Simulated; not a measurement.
# TiO2: single-point calculation

System: TiO2 (slab, 6 atoms in the cell).
Method: DFT, PBE, dispersion d3bj, plane waves, PAW, PAW set soft_1, no spin polarisation.

Figures and captions count atoms from 1; the log counts them from 0 in places.

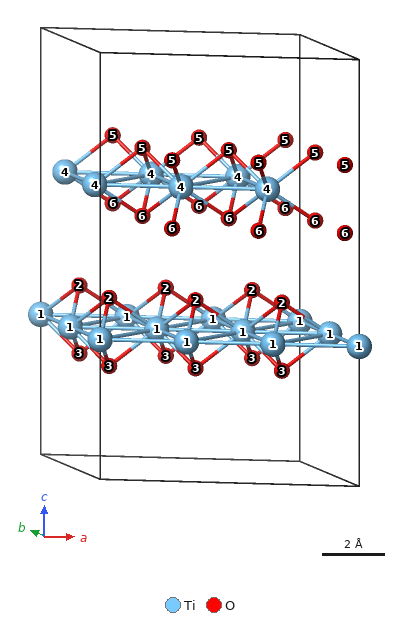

Figure 1. The structure as given in the input (ball-and-stick view of the 3 × 2 repeat of the cell, with the vacuum cut short, seen slightly off an axis; atoms are numbered from 1 in the order of the input).

Key numbers:

```json
{"quantity": "outcome", "value": "converged"}
{"quantity": "electrons treated", "value": "48"}
{"quantity": "free energy", "value": "−7274.9674 eV"}
{"quantity": "Fermi energy", "value": "−0.918 eV"}
{"quantity": "gap on the k-point mesh", "value": "1.00 eV"}
{"quantity": "largest force (length of the vector)", "value": "0.058 eV/Å"}
{"quantity": "hardware", "value": "1 thread of Intel Xeon (Sapphire Rapids), 64 GiB of memory available, shared host"}
{"quantity": "wall time", "value": "25 s"}
{"quantity": "peak memory", "value": "0.48 GiB"}
```

Settings chosen away from the usual ones: scf.mixing.preconditioner set to ldos.

Input file:
```yaml
crystal:
  lattice:
    - [2.8697746729, 0.0, 0.0]
    - [-1.4348873364, 2.4852977699, 0.0]
    - [0.0, 0.0, 22.0087359744]
  atoms:
    - { symbol: Ti, position: [0.0, 0.0, 0.2557265987] }
    - { symbol: O, position: [0.3333333333, 0.6666666667, 0.306760392] }
    - { symbol: O, position: [0.3333333333, 0.6666666667, 0.2044642639] }
    - { symbol: Ti, position: [1.1666666667, 1.6666666667, 0.4765819954] }
    - { symbol: O, position: [0.8333333333, 1.0, 0.5278415161] }
    - { symbol: O, position: [0.8333333333, 1.0, 0.4255455039] }
basis:
  ecutwfc: 420
kpoints:
  mp_grid: { grid: [9, 9, 1] }
hamiltonian:
  xc: pbe
  pseudopotentials: { kind: paw, paw: { folder: soft_1 } }
  dispersion: d3bj
scf:
  occupations: { method: gaussian, width: 0.05 }
  mixing: { preconditioner: ldos }
output:
  forces: true
  eigenvalues: true
efield:
  axis: 3
  dipole_correction: true
  ramp_width: 0.04
```

Launch command:
```bash
dft run input.yaml --threads 1 --pin off --max-ram 3072MiB --backend cpu --events-out ev --progress --plain --runs-dir out
```

Log:
```
Engine: dft, x86_64-unknown-linux-gnu
Pseudopotentials: kind: paw
Pseudopotential: Ti, paw, valence charge 12, recommended cutoff 420 eV (normal), [file]
Pseudopotential: O, paw, valence charge 6, recommended cutoff 420 eV (normal), [file]
Functional definition: PBE
  parameter kappa = 0.804
  parameter beta = 0.06672455060314922
  exchange = pbe_x(kappa = kappa, mu = beta*pi^2/3)
  correlation = pbe_c(beta = beta)
Crystal: 6 atoms, lattice volume = 156.972 Å³
Basis set: ecut = 420 eV, 3085 PW (Γ), exchange–correlation on 40×40×300 points (8 copies of the dense FFT grid, shifted against one another)
Bands: 30, of which v1, the nominal top of the filled ones, is band 24 counted from 1 (23 counted from 0)
Symmetry: 1 space group operations
k-points: 41 of 81 (time reversal used)
Non-local potential: Ti, projectors of the file, l = 0: 3, l = 1: 2, l = 2: 3, l = 3: 1
Non-local potential: O, projectors of the file, l = 0: 2, l = 1: 2, l = 2: 1
PAW form: soft (Blöchl's): semilocal exchange-correlation on the pseudo side does not see the compensation charge
PAW one-centre angular grid: Ti, 590 points (default); XC on 64 Gauss nodes
PAW one-centre angular grid: O, 110 points (default); XC on 64 Gauss nodes
Initial density: superposition of atomic densities (neutral atoms: chi_scale 0, normalization atom)
Initial wavefunctions: pseudopotential atomic-orbital guess
Functional: x = pbe(κ = 0.804, μ = 0.2195149727645171), c = pbe(β = 0.06672455060314922)
SCF iter   1: F=—  HF=-7283.135578 eV  |F-HF|=—  |Δ(HF+E_count)|=         —  Δρ=1.48e-1  dr2=3.83e1  ethr=3.10e-3  p=0.000 e·Å  D=1.12e-7 V/Å  ΔV_dip=-0.00 eV  dr2_dipole=4.23e-9  V_vac-E_F(+/−)=9.81/9.81 eV  ⟨swp⟩=6.8  Hψ=6039  notcnv=0
efield: sawtooth ramp at fractional position 0.8462 (placed from the atoms, in the widest stretch of the axis that holds none; the zero of the levels goes with the place), width 0.0400; the density the first Hamiltonian is built on has a dipole p = 0.000 e·Å; the dipole correction subtracts the counter field D = 1.12e-7 V/Å, which shifts the + side's vacuum level by -0.00 eV against the − side's; the planar-averaged density in the ramp window peaks in size at 1.8e-6 e/Å³
SCF iter   2: F=—  HF=-7470.965043 eV  |F-HF|=—  |Δ(HF+E_count)|=    1.88e2  Δρ=8.52e-1  dr2=1.44e3  ethr=3.10e-3  p=0.000 e·Å  D=9.88e-5 V/Å  ΔV_dip=-0.00 eV  dr2_dipole=2.84e-6  V_vac-E_F(+/−)=9.29/9.29 eV  ⟨swp⟩=7.9  Hψ=7292  notcnv=0  defer=78  recentre
SCF iter   3: F=—  HF=-7277.910566 eV  |F-HF|=—  |Δ(HF+E_count)|=    1.93e2  Δρ=8.65e-2  dr2=1.46e1  ethr=3.10e-3  p=0.000 e·Å  D=2.37e-4 V/Å  ΔV_dip=-0.01 eV  dr2_dipole=2.49e-7  V_vac-E_F(+/−)=8.32/8.32 eV  ⟨swp⟩=8.3  Hψ=6097  notcnv=0  defer=68
SCF iter   4: F=—  HF=-7275.428094 eV  |F-HF|=—  |Δ(HF+E_count)|=    2.48e0  Δρ=3.39e-2  dr2=1.96e0  ethr=3.10e-3  p=-0.000 e·Å  D=-2.55e-4 V/Å  ΔV_dip=0.01 eV  dr2_dipole=6.99e-7  V_vac-E_F(+/−)=7.52/7.52 eV  ⟨swp⟩=5.0  Hψ=3255  notcnv=0  defer=79
SCF iter   5: F=—  HF=-7275.028058 eV  |F-HF|=—  |Δ(HF+E_count)|=   4.00e-1  Δρ=1.35e-2  dr2=6.54e-1  ethr=3.10e-3  p=0.002 e·Å  D=2.29e-3 V/Å  ΔV_dip=-0.05 eV  dr2_dipole=5.58e-4  V_vac-E_F(+/−)=8.18/8.23 eV  ⟨swp⟩=3.5  Hψ=2874  notcnv=0  defer=81
SCF iter   6: F=—  HF=-7274.968033 eV  |F-HF|=—  |Δ(HF+E_count)|=   6.00e-2  Δρ=3.98e-3  dr2=1.99e-2  ethr=1.36e-3  p=-0.000 e·Å  D=-3.08e-6 V/Å  ΔV_dip=0.00 eV  dr2_dipole=5.07e-6  V_vac-E_F(+/−)=7.85/7.85 eV  ⟨swp⟩=3.6  Hψ=1796  notcnv=0  defer=81
SCF iter   7: F=—  HF=-7274.970355 eV  |F-HF|=—  |Δ(HF+E_count)|=   2.32e-3  Δρ=2.93e-3  dr2=1.47e-2  ethr=4.15e-5  p=0.000 e·Å  D=1.28e-4 V/Å  ΔV_dip=-0.00 eV  dr2_dipole=7.57e-7  V_vac-E_F(+/−)=7.87/7.87 eV  ⟨swp⟩=3.4  Hψ=2299  notcnv=0  defer=88
SCF iter   8: F=—  HF=-7274.967435 eV  |F-HF|=—  |Δ(HF+E_count)|=   2.92e-3  Δρ=4.97e-4  dr2=3.67e-4  ethr=3.06e-5  p=-0.000 e·Å  D=-7.40e-5 V/Å  ΔV_dip=0.00 eV  dr2_dipole=2.42e-6  V_vac-E_F(+/−)=7.84/7.84 eV  ⟨swp⟩=3.1  Hψ=1907  notcnv=0  defer=87
SCF iter   9: F=—  HF=-7274.967415 eV  |F-HF|=—  |Δ(HF+E_count)|=   2.04e-5  Δρ=1.02e-4  dr2=2.64e-5  ethr=7.64e-7  p=-0.000 e·Å  D=-1.70e-4 V/Å  ΔV_dip=0.00 eV  dr2_dipole=3.99e-6  V_vac-E_F(+/−)=7.84/7.83 eV  ⟨swp⟩=2.2  Hψ=2241  notcnv=0  defer=80
SCF iter  10: F=—  HF=-7274.967363 eV  |F-HF|=—  |Δ(HF+E_count)|=   5.16e-5  Δρ=4.23e-5  dr2=2.68e-6  ethr=5.49e-8  p=0.000 e·Å  D=6.36e-5 V/Å  ΔV_dip=-0.00 eV  dr2_dipole=2.89e-7  V_vac-E_F(+/−)=7.83/7.83 eV  ⟨swp⟩=2.6  Hψ=1899  notcnv=0  defer=83
SCF iter  11: F=—  HF=-7274.967364 eV  |F-HF|=—  |Δ(HF+E_count)|=   1.08e-6  Δρ=1.41e-5  dr2=3.55e-7  ethr=5.59e-9  p=0.000 e·Å  D=2.13e-5 V/Å  ΔV_dip=-0.00 eV  dr2_dipole=5.91e-10  V_vac-E_F(+/−)=7.83/7.83 eV  ⟨swp⟩=2.7  Hψ=2177  notcnv=0  defer=80
SCF iter  12: F=—  HF=-7274.967364 eV  |F-HF|=—  |Δ(HF+E_count)|=   8.40e-8  Δρ=9.34e-6  dr2=1.74e-7  ethr=2.08e-10  p=0.000 e·Å  D=2.41e-5 V/Å  ΔV_dip=-0.00 eV  dr2_dipole=7.03e-9  V_vac-E_F(+/−)=7.83/7.83 eV  ⟨swp⟩=16.1  Hψ=7576  notcnv=0
SCF iter  13: F=-7274.967364 eV  HF=-7274.967364 eV  |F-HF|=7.12e-9  |Δ(HF+E_count)|=   1.95e-8  Δρ=1.64e-6  dr2=7.85e-9  ethr=2.08e-10  p=0.000 e·Å  D=2.38e-5 V/Å  ΔV_dip=-0.00 eV  dr2_dipole=2.39e-9  V_vac-E_F(+/−)=7.83/7.83 eV  ⟨swp⟩=4.1  Hψ=4002  notcnv=0
SCF 1 converged in 13 iterations: F = -7274.967364 eV  dr2 = 7.85e-9
  greatest PAW one-centre occupation: 0.999 electrons in one spin orbital (limit 2), on the Ti atom at site 0 (counted from 0), in its partial waves of l = 0
```

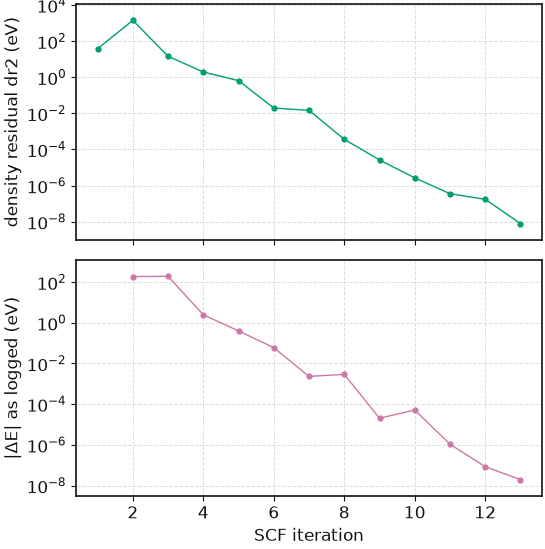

Figure 2. Convergence of the self-consistent field: density residual dr2 and size of the energy change against the SCF iteration. The residual comes down, with one marked jump up, by a factor of about 40, at step 2.

```
SCF converged after 13 iterations
Free energy (F): -7274.967364 eV
Harris-Foulkes:  -7274.967364 eV  (|F-HF|=7.12e-9)
Internal energy: -7274.967364 eV  (E = F + TS)
E sigma→0 (E₀):  -7274.967364 eV
Fermi energy:    -0.917749 eV
Dipole field:    D = 0.000098 V/Å  (p = 0.000085 e·Å, saw-weighted, corrected)
Work function:   Φ+ = 7.8330 eV   Φ− = 7.8351 eV
Levels:          The Fermi level and band energies are counted from a zero that moves with the ramp; work functions are not
--- Per-component energies (eV) ---
  E_band       = -894.814168
  E_kinetic    = 1231.695587
  E_local      = -41502.621336  (includes V_loc(G=0)·N_el)
  E_nonlocal   = 325.083050
  E_hartree    = 20110.901178
  E_xc         = -520.015362
  E_vxc        = -658.027217  (∫ρ·V_xc dr)
  E_paw        = -2729.728377  (= ΣΔE_a)
  E_vpaw       = -512.750221  (= ΣTr[D̂ρ^β])
  E_aug_tail   = 0.002885  (compensation charges beyond the density's cutoff)
  E_efield     = 0.000000  (sawtooth field / dipole correction)
  E_vefield    = -0.000000  (∫n·V_field dr)
  E_ewald      = 15810.783811
  E_disp       = -1.068801  (pairwise vdW)
  E_smearing   = -0.000000  (= −TS)
  E_closure    = -0.000000  (closes the sum)
  Σ components = -7274.967364   (vs F -7274.967364, Δ=0.00e0)
--- Forces (eV/Å), atoms counted from 1 ---
  atom   1  Ti    -0.00031802    -0.00014568     0.00010867
  atom   2  O     -0.05351428    -0.02349486     0.00012703
  atom   3  O      0.01589528     0.00533788     0.00004232
  atom   4  Ti     0.00031883     0.00014660    -0.00151988
  atom   5  O     -0.01589463    -0.00533779     0.00075131
  atom   6  O      0.05351330     0.02349352     0.00049188
  max |Σ_I F_I| component: 1.32e-6 eV/Å
--- Band table (eV; the first three rows and the last of 41) ---
  k-point 0: bands = ["-58.3256", "-58.3255", "-34.5367", "-34.5358", "-34.3062", "-34.3061", "-34.3038", "-34.3038", "-19.6477", "-19.5651", "-17.8395", "-17.7198", "-6.3895", "-5.9172", "-4.5703", "-4.5623", "-4.5579", "-4.5483", "-3.2355", "-3.2197", "-3.2185", "-3.2003", "-2.2582", "-1.4947", "1.4707", "1.6128", "2.6143", "2.6155", "2.6191", "2.6249"]
  k-point 1: bands = ["-58.3129", "-58.3128", "-34.5150", "-34.5142", "-34.3962", "-34.3961", "-34.3232", "-34.3232", "-19.5137", "-19.4337", "-17.8510", "-17.7394", "-6.2403", "-5.7730", "-4.8302", "-4.8072", "-4.4127", "-4.4033", "-3.5559", "-3.4772", "-3.4096", "-3.3943", "-2.0372", "-1.4401", "1.1307", "1.1453", "2.5207", "2.5588", "2.5835", "2.5988"]
  k-point 2: bands = ["-58.2806", "-58.2805", "-34.6227", "-34.6226", "-34.4598", "-34.4592", "-34.3679", "-34.3678", "-19.1795", "-19.1087", "-17.8798", "-17.7898", "-6.0683", "-5.7264", "-5.1260", "-4.9829", "-4.1357", "-4.0305", "-4.0129", "-4.0046", "-3.8205", "-3.8050", "-1.8754", "-1.4905", "0.3466", "0.4141", "2.4614", "2.4772", "2.5739", "2.6691"]
  k-point 40: bands = ["-58.2250", "-58.2249", "-34.9536", "-34.9535", "-34.4851", "-34.4850", "-34.3643", "-34.3639", "-18.6191", "-18.5826", "-17.9192", "-17.8784", "-6.1717", "-5.9959", "-5.2626", "-5.2544", "-4.7861", "-4.6846", "-4.0438", "-3.9583", "-3.5422", "-3.4808", "-1.9630", "-1.6941", "-0.2675", "-0.1982", "2.2275", "2.2340", "2.6940", "2.7424"]
```

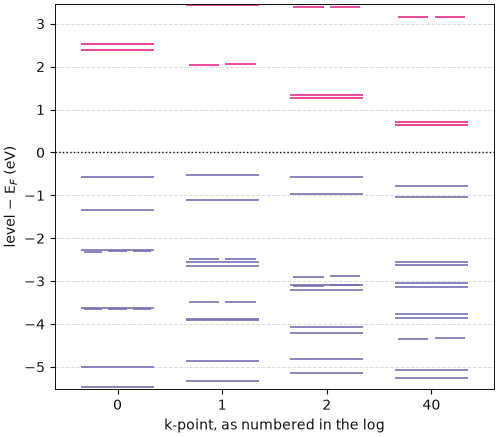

Figure 3. Kohn–Sham levels near the Fermi level (dotted) at the few k-points that the log prints; levels within 0.02 eV of each other stand side by side. Among these points the highest filled and lowest empty levels are 1.17 eV apart; the gap on the full mesh, 1.00 eV, has an edge at a point that isn't printed.
